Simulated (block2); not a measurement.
# AsH3 (arsine): a chain of runs

Wanted: a series of 12 runs (DMRG/STO-3G) of AsH3. The setting varied is the bond dimension. 

Program for the calculation: block2 0.5.4.

2 further runs of the same task are left out: 2 set aside as unsound or not needed.

## Step 1: The molecule

AsH3 has 4 atoms, charge 0, and is taken as a singlet. SMILES: `[AsH3]`. Geometry: relaxed at PBE0-D4/def2-TZVP.

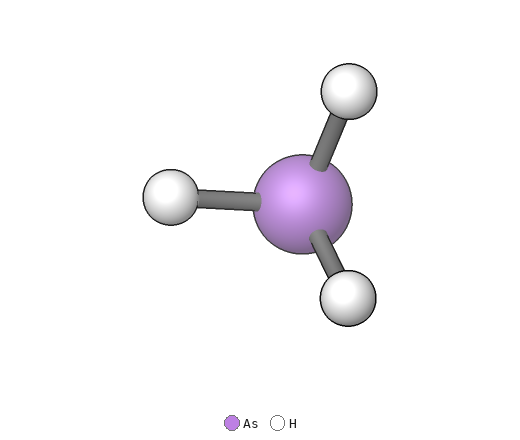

The structure, seen from a chosen angle (arsenic purple, hydrogen white).

## Step 2: The energy at DMRG/STO-3G (start occupation bias 0.2) (run 2)

The input, prepare.py:

```python
from pyscf import ao2mo, gto, mcscf, mp, scf
from pyscf.tools import fcidump

mol = gto.M(atom="""
As    -0.40780290     0.92143046    -0.65384524
H      0.66121517     1.19109438     2.00197586
H     -2.01822750    -1.33320178     0.11546227
H      1.76481523    -0.77951203    -1.46359288
""", basis="sto-3g", unit="bohr", charge=0, spin=0, verbose=4)
print("basis functions         : %d" % (mol.nao))
mf = scf.RHF(mol)
mf.conv_tol = 1e-10
mf.max_cycle = 200
mf.kernel()
if not mf.converged:
    mf = mf.newton().run(mf.mo_coeff, mf.mo_occ)
print(f"SCF energy              : {mf.e_tot:.10f}")
# natural orbitals of MP2 give a compact matrix product state
occ_no, mo = mcscf.addons.make_natural_orbitals(mp.MP2(mf, frozen=9).run())
mf.mo_coeff = mo
# write the integrals of the correlated orbitals
cas = mcscf.CASCI(mf, 12, 18)
h1, ecore = cas.get_h1eff()
fcidump.from_integrals("FCIDUMP", h1, cas.get_h2eff(), 12, 18, nuc=ecore, ms=0)
```

The input, dmrg.conf:

```
sym c1
orbitals FCIDUMP
nelec 18
spin 0
irrep 1
occ 2 2 2 2 2 2 2 2 2 0 0 0
cbias 0.2
schedule
0 5 1E-08 1E-04
3 10 1E-08 1E-05
7 10 1E-09 0.0
end
maxiter 13
sweep_tol 1E-06
fiedler
mem 1g
num_thrds 1
prefix ./tmp
outputlevel 1
onepdm
```

Started as:

```bash
$ python prepare.py && block2main dmrg.conf
```

Standard output:

```text
$ python prepare.py

[... 57 lines left out ...]
converged SCF energy = -2211.00798932054
SCF energy              : -2211.0079893205
[... 44 lines left out ...]
integral sym error =            0
[... 42 lines left out ...]
Final canonical form =  LLLLLLLLLLLC 10
DMRG Energy = -2211.067397140373942
[... 17 lines left out ...]
Expectation | Direction = backward | BRA bond dimension =   10 | KET bond dimension =   10
Time elapsed =      0.021
NPDM Sorting | Nsites =    12 | Nmaxops =  2 | DotSite = 2 | SymbolFree = T | Compressed = T | LowMem = F | Mem = 1.12 KB
Ttotal =      0.000

DMRG OCC =   2.000 2.000 2.000 2.000 2.000 1.994 1.975 1.967 1.967 0.036 0.036 0.025
```

Wall time 2.1 s (1 thread of Arm Neoverse V1, shared host); peak memory 0.17 GiB.

## Step 3: A single-point energy at DMRG/STO-3G (start occupation bias 0.2) (run 3)

The input, integrals.py:

```python
from pyscf import ao2mo, gto, mcscf, mp, scf
from pyscf.tools import fcidump

geom = """
As    -0.40780290     0.92143046    -0.65384524
H      0.66121517     1.19109438     2.00197586
H     -2.01822750    -1.33320178     0.11546227
H      1.76481523    -0.77951203    -1.46359288
"""
mol = gto.M(
    atom=geom,
    basis="sto-3g",
    unit="bohr",
    charge=0,
    spin=0,
    verbose=3,
    max_memory=2000,
)
print("basis functions         : %d" % (mol.nao))
mf = scf.RHF(mol)
mf.conv_tol = 1e-10
mf.max_cycle = 200
mf.kernel()
if not mf.converged:
    mf = mf.newton().run(mf.mo_coeff, mf.mo_occ)
print("E(HF)                   : %.10f" % (mf.e_tot))
occ_no, mo = mcscf.addons.make_natural_orbitals(mp.MP2(mf, frozen=9).run())
mf.mo_coeff = mo
cas = mcscf.CASCI(mf, 12, 18)
h1, ecore = cas.get_h1eff()
fcidump.from_integrals("FCIDUMP", h1, cas.get_h2eff(), 12, 18, nuc=ecore, ms=0)
```

The input, block.conf:

```
sym c1
orbitals FCIDUMP
nelec 18
spin 0
irrep 1
occ 2 2 2 2 2 2 2 2 2 0 0 0
cbias 0.2
schedule
0 10 1E-08 1E-04
3 20 1E-08 1E-05
7 20 1E-09 0.0
end
maxiter 13
sweep_tol 1E-06
fiedler
mem 1g
num_thrds 1
prefix ./tmp
outputlevel 1
onepdm
```

Started as:

```bash
$ python integrals.py && block2main block.conf
```

Standard output:

```text
$ python integrals.py
basis functions         : 21
converged SCF energy = -2211.00798932054
E(HF)                   : -2211.0079893205
E(RMP2) = -2211.04770121737  E_corr = -0.0397118968375344
E(SCS-RMP2) = -2211.05547197642  E_corr = -0.0474826558839137

$ block2main block.conf

[... 32 lines left out ...]
integral sym error =            0
[... 45 lines left out ...]
Final canonical form =  CRRRRRRRRRRR 0
DMRG Energy = -2211.068461303232652
[... 17 lines left out ...]
Expectation | Direction =  forward | BRA bond dimension =   20 | KET bond dimension =   20
Time elapsed =      0.024
NPDM Sorting | Nsites =    12 | Nmaxops =  2 | DotSite = 2 | SymbolFree = T | Compressed = T | LowMem = F | Mem = 1.12 KB
Ttotal =      0.000

DMRG OCC =   2.000 2.000 2.000 2.000 2.000 1.994 1.973 1.965 1.965 0.038 0.038 0.027
```

It took 2.4 s on 1 thread of Arm Neoverse V1, shared host; peak memory 0.17 GiB.

Run 4 isn't shown in full; the table further down has it.

## Step 4: A single-point energy at DMRG/STO-3G (start occupation bias 0.2) (run 5)

The input, integrals.py:

```python
from pyscf import ao2mo, gto, mcscf, mp, scf
from pyscf.tools import fcidump

mol = gto.M(atom="""
As    -0.40780290     0.92143046    -0.65384524
H      0.66121517     1.19109438     2.00197586
H     -2.01822750    -1.33320178     0.11546227
H      1.76481523    -0.77951203    -1.46359288
""", basis="sto-3g", unit="bohr", charge=0, verbose=3, max_memory=2000)
print("nao                      = %d" % (mol.nao))
mf = scf.RHF(mol)
mf.conv_tol = 1e-10
mf.max_cycle = 200
mf.kernel()
if not mf.converged:
    mf = mf.newton().run(mf.mo_coeff, mf.mo_occ)
print(f"E(HF)                    = {mf.e_tot:.10f}")
# rotate to MP2 natural orbitals
occ_no, mo = mcscf.addons.make_natural_orbitals(mp.MP2(mf, frozen=9).run())
mf.mo_coeff = mo
# FCIDUMP for the DMRG program
cas = mcscf.CASCI(mf, 12, 18)
h1, ecore = cas.get_h1eff()
fcidump.from_integrals("FCIDUMP", h1, cas.get_h2eff(), 12, 18, nuc=ecore, ms=0)
```

Changes to block.conf since step 3:

```diff
@@ -8,5 +8,5 @@
 schedule
-0 10 1E-08 1E-04
-3 20 1E-08 1E-05
-7 20 1E-09 0.0
+0 25 1E-08 1E-04
+3 50 1E-08 1E-05
+7 50 1E-09 0.0
 end
```

Started as:

```bash
$ python integrals.py && block2main block.conf
```

Standard output:

```text
$ python integrals.py
nao                      = 21
converged SCF energy = -2211.00798932054
E(HF)                    = -2211.0079893205
E(RMP2) = -2211.04770121737  E_corr = -0.0397118968375344
E(SCS-RMP2) = -2211.05547197642  E_corr = -0.0474826558839137

$ block2main block.conf

[... 32 lines left out ...]
integral sym error =            0
[... 39 lines left out ...]
Final canonical form =  CRRRRRRRRRRR 0
DMRG Energy = -2211.068544709864000
[... 17 lines left out ...]
Expectation | Direction =  forward | BRA bond dimension =   50 | KET bond dimension =   50
Time elapsed =      0.031
NPDM Sorting | Nsites =    12 | Nmaxops =  2 | DotSite = 2 | SymbolFree = T | Compressed = T | LowMem = F | Mem = 1.12 KB
Ttotal =      0.000

DMRG OCC =   2.000 2.000 2.000 2.000 2.000 1.993 1.973 1.965 1.965 0.039 0.039 0.027
```

It took 2.9 s on 1 thread of Arm Neoverse V1, shared host; peak memory 0.17 GiB.

Runs 6 to 13 aren't shown in full; the table further down has their settings and results.

## Step 5: The triplet: a single-point energy at DMRG/STO-3G (start occupation bias 0.2) (run 14)

The input, integrals.py:

```python
from pyscf import ao2mo, gto, mcscf, mp, scf
from pyscf.tools import fcidump

mol = gto.M(atom="""
As
H 1 1.521686
H 1 1.521665 2 91.98507
H 1 1.52171 3 91.98753 2 92.058
""", basis="sto-3g", charge=0, spin=2, verbose=4)
print("basis functions = %d" % (mol.nao))
mf = scf.ROHF(mol)
mf.conv_tol = 1e-10
mf.max_cycle = 200
mf.kernel()
if not mf.converged:
    mf = mf.newton().run(mf.mo_coeff, mf.mo_occ)
print(f"reference energy = {mf.e_tot:.10f}")
# natural orbitals of MP2 give a compact matrix product state
occ_no, mo = mcscf.addons.make_natural_orbitals(mp.MP2(mf.to_uhf(), frozen=9).run())
mf.mo_coeff = mo
# FCIDUMP for the DMRG program
cas = mcscf.CASCI(mf, 12, 18)
h1, ecore = cas.get_h1eff()
fcidump.from_integrals("FCIDUMP", h1, cas.get_h2eff(), 12, 18, nuc=ecore, ms=2)
```

The input, block.conf:

```
sym c1
orbitals FCIDUMP
nelec 18
spin 2
irrep 1
occ 2 2 2 2 2 2 2 2 1 1 0 0
cbias 0.2
schedule
0 50 1E-07 1E-04
3 100 1E-07 1E-05
7 100 1E-08 0.0
end
maxiter 13
sweep_tol 1E-07
fiedler
mem 2g
num_thrds 1
prefix ./tmp
outputlevel 1
onepdm
```

Started as:

```bash
$ python integrals.py && block2main block.conf
```

Standard output:

```text
$ python integrals.py

[... 42 lines left out ...]
WARN: HOMO 0.0657596404814455 >= LUMO 0.0657674690089133
[... 38 lines left out ...]
converged SCF energy = -2210.68430804672
reference energy = -2210.6843080467
[... 44 lines left out ...]
integral sym error =            0
[... 39 lines left out ...]
Final canonical form =  CRRRRRRRRRRR 0
DMRG Energy = -2210.739164505672306
[... 17 lines left out ...]
Expectation | Direction =  forward | BRA bond dimension =  100 | KET bond dimension =  100
Time elapsed =      0.052
NPDM Sorting | Nsites =    12 | Nmaxops =  2 | DotSite = 2 | SymbolFree = T | Compressed = T | LowMem = F | Mem = 1.12 KB
Ttotal =      0.000

DMRG OCC =   2.000 2.000 2.000 1.999 2.000 1.950 1.832 1.933 1.163 0.129 0.935 0.059
```

Run time: 5.9 s. Hardware: 1 thread of Arm Neoverse V1, shared host; peak memory 0.19 GiB.

## Step 6: The series

```csv
run,bond dimension,bond dims,partner,energy (Eh),wall time
2,10,"(5, 10)",base,-2211.067397,2.1 s
3,20,"(10, 20)",base,-2211.068461,2.4 s
4,35,"(17, 35)",base,-2211.068541,2.7 s
5,50,"(25, 50)",base,-2211.068545,2.9 s
6,75,"(37, 75)",base,-2211.068545,3.5 s
7,100,"(50, 100)",base,-2211.068545,4.4 s
9,10,"(5, 10)",triplet,not converged,2.9 s
10,20,"(10, 20)",triplet,-2210.738724,3.4 s
11,35,"(17, 35)",triplet,-2210.739154,3.4 s
12,50,"(25, 50)",triplet,-2210.739158,4.1 s
13,75,"(37, 75)",triplet,-2210.739162,5 s
14,100,"(50, 100)",triplet,-2210.739165,5.9 s
```

Convergence of the total energy of singlet AsH3 with the bond dimension, against the last point:

```csv
bond dimension,from the last (mEh),wall time
10,+1.148,2.1 s
20,+0.084,2.4 s
35,+0.004,2.7 s
50,+0.000,2.9 s
75,+0.000,3.5 s
100,+0.000,4.4 s
```

## Step 7: Summary of results

| quantity | value |
| --- | --- |
| triplet, run 14: total energy | -2210.73916 Eh |
| vertical energy of the triplet above the singlet (run 3, bond dimension 20) | 8.973 eV |
| vertical energy of the triplet above the singlet (run 4, bond dimension 35) | 8.963 eV |
| vertical energy of the triplet above the singlet (run 5, bond dimension 50) | 8.963 eV |
| vertical energy of the triplet above the singlet (run 6, bond dimension 75) | 8.963 eV |
| vertical energy of the triplet above the singlet (run 7, bond dimension 100) | 8.963 eV |

For the total energy of singlet AsH3 to stay within 1 mEh of the last point, 20 is the first point of the series from which all later ones do (2.4 s against 4.4 s). For the total energy of singlet AsH3 to stay within 0.1 mEh of the last point, 20 is the first point of the series from which all later ones do (2.4 s against 4.4 s). In runs 2, 3, 4, 5, 6, 7, 10, 11 and more the basis is minimal, so the values are rough. All runs together took 43 s, the longest 5.9 s. 1 of the 12 runs did not end normally.
